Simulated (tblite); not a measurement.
# Geometry relaxation, with input and output: CH6Cl2GaN

System: CH6Cl2GaN.
Method: GFN2-xTB geometry optimisation, gas phase (tblite 0.8.0).

It belongs to a series of runs on one base structure; here: H on Ga replaced by CH3.

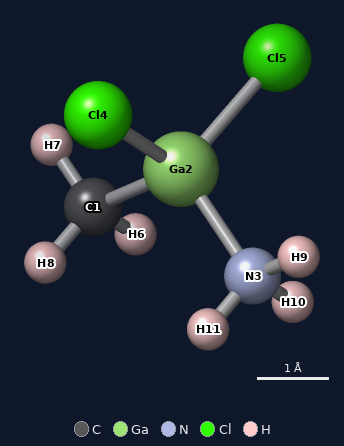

Figure 1. The starting structure (ball-and-stick view, seen at a tilt; atoms are numbered from 1 in the order of the input). Sticks mark near contacts.

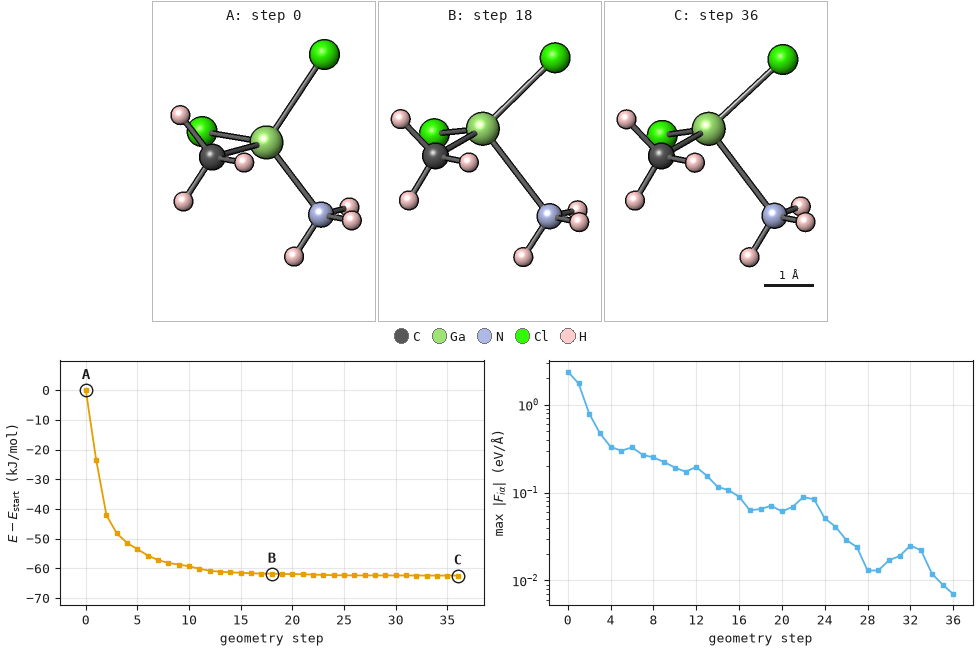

Figure 2. Frames of the relaxation (ball-and-stick view, seen at a tilt) above the curves, on which the letters mark them (steps are counted from 0).

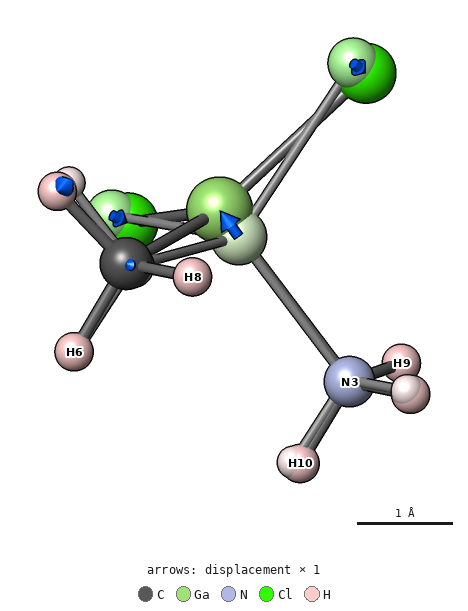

Figure 3. Start (faint) and end (solid) with the displacements as blue arrows, at true length (ball-and-stick view, seen at a tilt). The two geometries are laid on each other by the best rigid fit. The largest move after the best rigid fit is that of Ga2, 0.35 Å. By element the largest moves are Ga 0.35 Å, H 0.26 Å, Cl 0.21 Å, C 0.09 Å, N 0.04 Å. Among the contacts that change: Ga2–N3 1.900 → 2.285 Å, Ga2–Cl5 2.213 → 2.112 Å, Ga2–Cl4 2.204 → 2.112 Å, N3–H10 1.047 → 1.017 Å. Among the angles that change: N3–Ga2–Cl4 110.1° → 96.3°, N3–Ga2–Cl5 109.5° → 96.2°, C1–Ga2–Cl4 109.5° → 119.8°. After 36 geometry steps the energy has fallen by 62.4 kJ/mol. The largest force component goes from 2.4 to 0.007 eV/Å. (Atoms are counted from 1 in the order of the input.)

These pictures come from the run below.

**The input**
```
{"job": {"kind": "relax", "xc": "GFN2-xTB", "basis": "xTB"}, "charge": 0, "multiplicity": 1}
C      1.543500    -0.527100     0.361600
Ga    -0.020100     0.705500     0.062400
N     -1.530100    -0.324100    -0.457400
Cl     0.482900     2.161000    -1.514700
Cl    -0.466800     1.768300     1.951400
H      1.276800    -1.257000     1.154000
H      2.421000     0.071000     0.668200
H      1.766100    -1.058500    -0.576300
H     -2.349900     0.310200    -0.613600
H     -1.784000    -1.013600     0.287900
H     -1.334000    -0.833000    -1.349300
```

The first line tells a small driver script what to run in tblite; the rest is the geometry in Å.

Run as:
```bash
OMP_NUM_THREADS=1 python <driver script> task.json out
```

**Output**
```
step      E/eV     max force
  0    -504.17249    3.328
  1    -504.41525    2.401
  2    -504.60867    1.143
  3    -504.67225    0.618
  4    -504.70535    0.453
  5    -504.72695    0.417
  6    -504.74943    0.373
  7    -504.76493    0.313
  8    -504.77529    0.302
  9    -504.78062    0.277
 10    -504.78691    0.241
 11    -504.79551    0.228
 12    -504.80216    0.227
 13    -504.80579    0.207
 14    -504.80794    0.140
 15    -504.80959    0.114
 16    -504.81104    0.105
 17    -504.81209    0.080
 18    -504.81276    0.076
 19    -504.81329    0.079
 20    -504.81388    0.074
 21    -504.81463    0.073
 22    -504.81567    0.090
 23    -504.81689    0.088
 24    -504.81786    0.061
 25    -504.81834    0.043
 26    -504.81851    0.038
 27    -504.81860    0.027
 28    -504.81867    0.015
 29    -504.81872    0.015
 30    -504.81876    0.022
 31    -504.81881    0.024
 32    -504.81890    0.026
 33    -504.81900    0.023
 34    -504.81906    0.013
 35    -504.81908    0.010
 36    -504.81909    0.007
```

**Trajectory as extended XYZ (Å, eV, eV/Å), 20 of the 37 frames kept, from step=0 to step=36**
```
11
Properties=species:S:1:pos:R:3:forces:R:3 step=0 energy=-504.17249
C     1.5435   -0.5271    0.3616   -0.1950  -0.3250   0.0600
Ga   -0.0201    0.7055    0.0624    2.1360   2.3850   0.9080
N    -1.5301   -0.3241   -0.4574   -2.0900  -1.1970  -0.6800
Cl    0.4829    2.1610   -1.5147   -0.4510  -0.5140   0.3780
Cl   -0.4668    1.7683    1.9514   -0.1570  -0.4160  -0.6980
H     1.2768   -1.2570    1.1540    0.4810   0.2690  -0.3710
H     2.4210    0.0710    0.6682   -0.3050  -0.4770  -0.0950
H     1.7661   -1.0585   -0.5763    0.2190   0.0160   0.3950
H    -2.3499    0.3102   -0.6136    0.5590  -0.6240   0.0900
H    -1.7840   -1.0136    0.2879    0.1030   0.5350  -0.7080
H    -1.3340   -0.8330   -1.3493   -0.2980   0.3470   0.7200
11
Properties=species:S:1:pos:R:3:forces:R:3 step=2 energy=-504.60867
C     1.5361   -0.5363    0.3611   -0.0810   0.1070  -0.1020
Ga    0.0667    0.8048    0.0999    0.7940   0.7540   0.3290
N    -1.5914   -0.3587   -0.4778    0.3700   0.2900   0.1230
Cl    0.4625    2.1400   -1.4998   -0.2450  -0.0450  -0.0450
Cl   -0.4751    1.7514    1.9221   -0.2280  -0.0400  -0.1110
H     1.2968   -1.2500    1.1426    0.1560  -0.1550   0.1090
H     2.4095    0.0493    0.6648    0.0910  -0.2410   0.0300
H     1.7764   -1.0596   -0.5611    0.1540  -0.1280  -0.0010
H    -2.3433    0.2926   -0.6135   -0.6170   0.1730  -0.1480
H    -1.7863   -1.0032    0.2685   -0.2850  -0.3910   0.2340
H    -1.3465   -0.8274   -1.3327   -0.1090  -0.3230  -0.4170
11
Properties=species:S:1:pos:R:3:forces:R:3 step=4 energy=-504.70535
C     1.5303   -0.5365    0.3571    0.1500  -0.0570   0.0290
Ga    0.1405    0.8774    0.1302    0.1920  -0.0730   0.0270
N    -1.6000   -0.3589   -0.4806    0.3030   0.2530   0.1080
Cl    0.4423    2.1325   -1.4998   -0.1130   0.2470  -0.3320
Cl   -0.4919    1.7450    1.9091   -0.2860   0.1930   0.2930
H     1.3121   -1.2546    1.1431    0.0050  -0.0900   0.0690
H     2.4120    0.0287    0.6655    0.2700  -0.1330   0.0650
H     1.7878   -1.0666   -0.5559    0.0380  -0.0750  -0.0770
H    -2.3678    0.2899   -0.6203   -0.1960  -0.1520  -0.0710
H    -1.8010   -1.0152    0.2680   -0.1630  -0.0490  -0.1130
H    -1.3589   -0.8391   -1.3425   -0.1980  -0.0630   0.0010
11
Properties=species:S:1:pos:R:3:forces:R:3 step=6 energy=-504.74943
C     1.5403   -0.5423    0.3579    0.3280  -0.1420   0.1070
Ga    0.1974    0.9167    0.1503   -0.1520  -0.1040  -0.0600
N    -1.5886   -0.3437   -0.4761   -0.1780  -0.0740  -0.0550
Cl    0.4216    2.1458   -1.5236   -0.0860   0.1610  -0.1720
Cl   -0.5229    1.7552    1.9219   -0.1720   0.1330   0.1420
H     1.3214   -1.2629    1.1473   -0.0450   0.0190  -0.0390
H     2.4337    0.0057    0.6706    0.2620  -0.1530   0.0420
H     1.7969   -1.0756   -0.5577   -0.0450   0.0130  -0.0020
H    -2.3928    0.2746   -0.6287    0.2000  -0.2630   0.0240
H    -1.8204   -1.0228    0.2567    0.0210   0.2350  -0.2660
H    -1.3812   -0.8481   -1.3446   -0.1320   0.1750   0.2770
11
Properties=species:S:1:pos:R:3:forces:R:3 step=8 energy=-504.77529
C     1.5646   -0.5511    0.3639    0.1430   0.0250   0.0540
Ga    0.2178    0.9295    0.1569   -0.1680   0.0040  -0.0360
N    -1.5850   -0.3345   -0.4743   -0.1680  -0.0930  -0.0560
Cl    0.4044    2.1636   -1.5474   -0.0940  -0.0090   0.0720
Cl   -0.5509    1.7696    1.9378   -0.0400   0.0100  -0.1170
H     1.3233   -1.2683    1.1492   -0.0270   0.0220  -0.0410
H     2.4644   -0.0167    0.6767    0.2520  -0.1620   0.0380
H     1.7995   -1.0807   -0.5600   -0.0350   0.0270   0.0320
H    -2.4009    0.2551   -0.6331    0.0380   0.0450   0.0140
H    -1.8317   -1.0177    0.2400    0.0440   0.0640   0.0440
H    -1.4000   -0.8461   -1.3356    0.0540   0.0690  -0.0030
11
Properties=species:S:1:pos:R:3:forces:R:3 step=9 energy=-504.78062
C     1.5732   -0.5522    0.3665    0.0490   0.0890   0.0230
Ga    0.2131    0.9276    0.1555   -0.0860   0.0150  -0.0120
N    -1.5872   -0.3346   -0.4749   -0.0540  -0.0250  -0.0190
Cl    0.4000    2.1675   -1.5505   -0.1010  -0.0420   0.1080
Cl   -0.5565    1.7731    1.9390   -0.0260  -0.0140  -0.1580
H     1.3221   -1.2687    1.1486   -0.0090   0.0140  -0.0270
H     2.4764   -0.0237    0.6788    0.2230  -0.1610   0.0350
H     1.7985   -1.0807   -0.5602   -0.0190   0.0230   0.0330
H    -2.4004    0.2526   -0.6334   -0.0760   0.1420  -0.0070
H    -1.8322   -1.0147    0.2380    0.0150  -0.0350   0.1460
H    -1.4017   -0.8436   -1.3335    0.0850  -0.0060  -0.1230
11
Properties=species:S:1:pos:R:3:forces:R:3 step=11 energy=-504.79551
C     1.5996   -0.5489    0.3753   -0.1070   0.1500  -0.0310
Ga    0.2025    0.9273    0.1534    0.1490  -0.0480   0.0340
N    -1.5974   -0.3359   -0.4780    0.1100   0.0780   0.0360
Cl    0.3786    2.1751   -1.5522   -0.1030  -0.0720   0.1210
Cl   -0.5760    1.7819    1.9311   -0.0250  -0.0350  -0.1650
H     1.3194   -1.2685    1.1452    0.0260   0.0360   0.0000
H     2.5251   -0.0568    0.6870    0.0510  -0.1320   0.0060
H     1.7954   -1.0793   -0.5577    0.0080   0.0390   0.0280
H    -2.4058    0.2543   -0.6349   -0.1470   0.1730  -0.0210
H    -1.8337   -1.0091    0.2411   -0.0260  -0.1120   0.1620
H    -1.4023   -0.8375   -1.3361    0.0650  -0.0760  -0.1710
11
Properties=species:S:1:pos:R:3:forces:R:3 step=13 energy=-504.80579
C     1.6162   -0.5403    0.3810   -0.0400   0.0290  -0.0140
Ga    0.2141    0.9355    0.1582    0.1550  -0.1360   0.0160
N    -1.6062   -0.3361   -0.4806    0.0710   0.0500   0.0240
Cl    0.3523    2.1764   -1.5473   -0.0730  -0.0340   0.0560
Cl   -0.5962    1.7864    1.9138   -0.0390  -0.0090  -0.0790
H     1.3210   -1.2656    1.1415    0.0010   0.0660   0.0170
H     2.5664   -0.0942    0.6938   -0.0740  -0.0490  -0.0150
H     1.7945   -1.0762   -0.5530   -0.0080   0.0620  -0.0100
H    -2.4167    0.2607   -0.6374    0.0360   0.0060   0.0110
H    -1.8373   -1.0084    0.2476   -0.0060   0.0120  -0.0370
H    -1.4027   -0.8355   -1.3436   -0.0230   0.0040   0.0300
11
Properties=species:S:1:pos:R:3:forces:R:3 step=15 energy=-504.80959
C     1.6174   -0.5365    0.3813    0.0430  -0.0790   0.0070
Ga    0.2308    0.9336    0.1623    0.0020  -0.0610  -0.0060
N    -1.6052   -0.3335   -0.4802    0.0250   0.0080   0.0080
Cl    0.3394    2.1734   -1.5415   -0.0490  -0.0110   0.0160
Cl   -0.6044    1.7860    1.9024   -0.0340  -0.0030  -0.0400
H     1.3221   -1.2607    1.1416   -0.0370   0.0270   0.0310
H     2.5727   -0.1079    0.6947   -0.0110   0.0270   0.0040
H     1.7943   -1.0716   -0.5521   -0.0220   0.0300  -0.0480
H    -2.4181    0.2631   -0.6375    0.1070  -0.0310   0.0260
H    -1.8392   -1.0080    0.2473    0.0080   0.0550  -0.0740
H    -1.4044   -0.8353   -1.3443   -0.0320   0.0380   0.0760
11
Properties=species:S:1:pos:R:3:forces:R:3 step=17 energy=-504.81209
C     1.6220   -0.5379    0.3823    0.0380  -0.0630   0.0040
Ga    0.2367    0.9227    0.1625   -0.0580   0.0550   0.0010
N    -1.6002   -0.3299   -0.4785    0.0340  -0.0010   0.0090
Cl    0.3270    2.1711   -1.5359   -0.0350  -0.0120  -0.0040
Cl   -0.6124    1.7863    1.8916   -0.0280  -0.0120  -0.0250
H     1.3192   -1.2556    1.1440   -0.0270  -0.0350   0.0280
H     2.5788   -0.1160    0.6960    0.0180   0.0460   0.0080
H     1.7918   -1.0661   -0.5553   -0.0060  -0.0250  -0.0440
H    -2.4121    0.2653   -0.6356    0.0580   0.0410   0.0200
H    -1.8393   -1.0045    0.2444    0.0020   0.0020   0.0070
H    -1.4062   -0.8326   -1.3414    0.0050   0.0030  -0.0050
11
Properties=species:S:1:pos:R:3:forces:R:3 step=19 energy=-504.81329
C     1.6264   -0.5417    0.3832   -0.0210   0.0100  -0.0060
Ga    0.2339    0.9181    0.1616    0.0020   0.0380   0.0080
N    -1.5955   -0.3283   -0.4771    0.0250  -0.0080   0.0060
Cl    0.3194    2.1696   -1.5335   -0.0310  -0.0030  -0.0240
Cl   -0.6176    1.7859    1.8853   -0.0380  -0.0060   0.0030
H     1.3159   -1.2553    1.1466    0.0130  -0.0400  -0.0070
H     2.5828   -0.1168    0.6970   -0.0110   0.0100  -0.0050
H     1.7900   -1.0649   -0.5593    0.0110  -0.0370   0.0080
H    -2.4048    0.2694   -0.6332    0.0310   0.0710   0.0160
H    -1.8388   -1.0025    0.2437   -0.0010  -0.0220   0.0380
H    -1.4061   -0.8307   -1.3403    0.0200  -0.0130  -0.0360
11
Properties=species:S:1:pos:R:3:forces:R:3 step=21 energy=-504.81463
C     1.6284   -0.5461    0.3832   -0.0500   0.0530  -0.0050
Ga    0.2347    0.9200    0.1628    0.0420  -0.0400  -0.0040
N    -1.5892   -0.3281   -0.4754   -0.0130  -0.0250  -0.0060
Cl    0.3081    2.1672   -1.5336   -0.0200   0.0160  -0.0460
Cl   -0.6271    1.7844    1.8788   -0.0470   0.0130   0.0420
H     1.3143   -1.2585    1.1487    0.0450  -0.0070  -0.0550
H     2.5839   -0.1161    0.6974   -0.0390  -0.0360  -0.0180
H     1.7894   -1.0672   -0.5627    0.0130  -0.0180   0.0690
H    -2.3932    0.2790   -0.6290    0.0530   0.0400   0.0180
H    -1.8385   -1.0020    0.2449    0.0070   0.0010   0.0060
H    -1.4053   -0.8299   -1.3411    0.0100   0.0030  -0.0010
11
Properties=species:S:1:pos:R:3:forces:R:3 step=23 energy=-504.81689
C     1.6282   -0.5503    0.3828   -0.0290   0.0390   0.0020
Ga    0.2407    0.9221    0.1653    0.0010  -0.0730  -0.0220
N    -1.5786   -0.3294   -0.4727   -0.0250  -0.0160  -0.0080
Cl    0.2850    2.1637   -1.5374    0.0020   0.0170  -0.0400
Cl   -0.6490    1.7826    1.8698   -0.0260   0.0150   0.0500
H     1.3153   -1.2652    1.1480    0.0450   0.0310  -0.0690
H     2.5831   -0.1184    0.6966   -0.0280  -0.0560  -0.0160
H     1.7897   -1.0730   -0.5631    0.0030   0.0140   0.0840
H    -2.3677    0.3002   -0.6199    0.0710  -0.0240   0.0170
H    -1.8380   -1.0011    0.2475    0.0050   0.0310  -0.0460
H    -1.4034   -0.8285   -1.3430   -0.0190   0.0220   0.0480
11
Properties=species:S:1:pos:R:3:forces:R:3 step=25 energy=-504.81834
C     1.6268   -0.5501    0.3828   -0.0030   0.0100   0.0000
Ga    0.2397    0.9171    0.1642   -0.0410   0.0070  -0.0100
N    -1.5715   -0.3305   -0.4708    0.0240   0.0090   0.0080
Cl    0.2712    2.1625   -1.5417    0.0100  -0.0110  -0.0030
Cl   -0.6633    1.7823    1.8668    0.0080  -0.0120   0.0040
H     1.3177   -1.2682    1.1441    0.0100   0.0160  -0.0090
H     2.5821   -0.1222    0.6955    0.0090  -0.0230   0.0010
H     1.7897   -1.0761   -0.5593    0.0020   0.0110   0.0130
H    -2.3479    0.3140   -0.6131    0.0200  -0.0150   0.0040
H    -1.8370   -0.9995    0.2483   -0.0140   0.0060  -0.0280
H    -1.4021   -0.8266   -1.3428   -0.0250   0.0010   0.0180
11
Properties=species:S:1:pos:R:3:forces:R:3 step=27 energy=-504.81860
C     1.6266   -0.5488    0.3829   -0.0040   0.0110  -0.0020
Ga    0.2355    0.9149    0.1628   -0.0120   0.0240   0.0030
N    -1.5697   -0.3301   -0.4703    0.0180   0.0060   0.0060
Cl    0.2715    2.1622   -1.5424    0.0060  -0.0160   0.0010
Cl   -0.6636    1.7820    1.8675    0.0070  -0.0160  -0.0040
H     1.3182   -1.2674    1.1431   -0.0010   0.0040   0.0110
H     2.5829   -0.1237    0.6954    0.0080  -0.0060   0.0030
H     1.7896   -1.0756   -0.5580    0.0030   0.0050  -0.0090
H    -2.3453    0.3145   -0.6123    0.0010   0.0090   0.0020
H    -1.8373   -0.9990    0.2473   -0.0150  -0.0110  -0.0020
H    -1.4028   -0.8262   -1.3420   -0.0120  -0.0100  -0.0080
11
Properties=species:S:1:pos:R:3:forces:R:3 step=28 energy=-504.81867
C     1.6265   -0.5483    0.3829   -0.0020   0.0090  -0.0010
Ga    0.2342    0.9152    0.1625    0.0060   0.0130   0.0050
N    -1.5685   -0.3298   -0.4699    0.0020  -0.0030   0.0000
Cl    0.2712    2.1616   -1.5426    0.0050  -0.0120  -0.0030
Cl   -0.6639    1.7814    1.8674    0.0040  -0.0130   0.0020
H     1.3184   -1.2671    1.1431   -0.0040   0.0050   0.0090
H     2.5835   -0.1245    0.6956    0.0050   0.0000   0.0020
H     1.7896   -1.0753   -0.5579    0.0000   0.0060  -0.0090
H    -2.3441    0.3150   -0.6119    0.0020   0.0130   0.0020
H    -1.8380   -0.9991    0.2467   -0.0110  -0.0100   0.0030
H    -1.4036   -0.8264   -1.3418   -0.0070  -0.0080  -0.0090
11
Properties=species:S:1:pos:R:3:forces:R:3 step=30 energy=-504.81876
C     1.6262   -0.5475    0.3828    0.0070   0.0000   0.0030
Ga    0.2345    0.9170    0.1630    0.0140  -0.0100   0.0010
N    -1.5671   -0.3299   -0.4695   -0.0170  -0.0130  -0.0050
Cl    0.2702    2.1601   -1.5433    0.0060  -0.0030  -0.0110
Cl   -0.6650    1.7799    1.8671   -0.0010  -0.0050   0.0130
H     1.3186   -1.2666    1.1434   -0.0070   0.0100   0.0010
H     2.5840   -0.1257    0.6957    0.0030   0.0050   0.0010
H     1.7898   -1.0748   -0.5582   -0.0060   0.0100  -0.0020
H    -2.3416    0.3167   -0.6110    0.0090   0.0080   0.0030
H    -1.8394   -0.9996    0.2460   -0.0050  -0.0020   0.0000
H    -1.4049   -0.8269   -1.3420   -0.0030  -0.0010  -0.0030
11
Properties=species:S:1:pos:R:3:forces:R:3 step=32 energy=-504.81890
C     1.6265   -0.5461    0.3828    0.0170  -0.0100   0.0070
Ga    0.2364    0.9190    0.1639    0.0060  -0.0250  -0.0040
N    -1.5665   -0.3313   -0.4694   -0.0160  -0.0120  -0.0050
Cl    0.2696    2.1571   -1.5454    0.0060   0.0030  -0.0110
Cl   -0.6666    1.7768    1.8680   -0.0030   0.0020   0.0150
H     1.3182   -1.2646    1.1441   -0.0090   0.0100  -0.0100
H     2.5853   -0.1269    0.6961    0.0060   0.0110   0.0000
H     1.7895   -1.0729   -0.5588   -0.0110   0.0100   0.0070
H    -2.3371    0.3204   -0.6093    0.0110  -0.0010   0.0020
H    -1.8424   -1.0009    0.2451   -0.0030   0.0050  -0.0040
H    -1.4076   -0.8281   -1.3429   -0.0040   0.0060   0.0030
11
Properties=species:S:1:pos:R:3:forces:R:3 step=34 energy=-504.81906
C     1.6280   -0.5441    0.3834    0.0100  -0.0030   0.0050
Ga    0.2370    0.9187    0.1641   -0.0020  -0.0110  -0.0020
N    -1.5669   -0.3337   -0.4696    0.0000   0.0000   0.0010
Cl    0.2713    2.1538   -1.5487    0.0010   0.0000   0.0000
Cl   -0.6669    1.7730    1.8709    0.0010   0.0000   0.0000
H     1.3168   -1.2610    1.1445   -0.0020  -0.0020  -0.0100
H     2.5876   -0.1271    0.6966    0.0060   0.0120  -0.0010
H     1.7882   -1.0693   -0.5594   -0.0040  -0.0010   0.0100
H    -2.3322    0.3244   -0.6076    0.0010  -0.0030  -0.0010
H    -1.8464   -1.0026    0.2439   -0.0050   0.0040  -0.0030
H    -1.4110   -0.8293   -1.3441   -0.0060   0.0040   0.0010
11
Properties=species:S:1:pos:R:3:forces:R:3 step=36 energy=-504.81909
C     1.6287   -0.5439    0.3837    0.0010   0.0040   0.0020
Ga    0.2362    0.9175    0.1636    0.0020   0.0010   0.0010
N    -1.5671   -0.3339   -0.4697    0.0020   0.0020   0.0010
Cl    0.2721    2.1536   -1.5488   -0.0010  -0.0030   0.0040
Cl   -0.6662    1.7729    1.8714    0.0020  -0.0030  -0.0050
H     1.3163   -1.2608    1.1442    0.0030  -0.0050  -0.0030
H     2.5881   -0.1263    0.6967    0.0020   0.0070   0.0000
H     1.7877   -1.0690   -0.5591    0.0020  -0.0040   0.0040
H    -2.3322    0.3243   -0.6076   -0.0020   0.0010  -0.0010
H    -1.8469   -1.0025    0.2439   -0.0060   0.0000   0.0000
H    -1.4114   -0.8292   -1.3442   -0.0050   0.0010  -0.0020
```

**Summary**

- outcome: converged
- total energy: −504.8191 eV
- hardware: 1 CPU thread, shared host
- peak memory: 0.18 GiB

Run time: the GFN2-xTB geometry optimisation behind this (11 atoms in its input) took 0.34 s (wall time) on one thread of Arm Neoverse N1. The machine was shared with other jobs, which can slow a run.
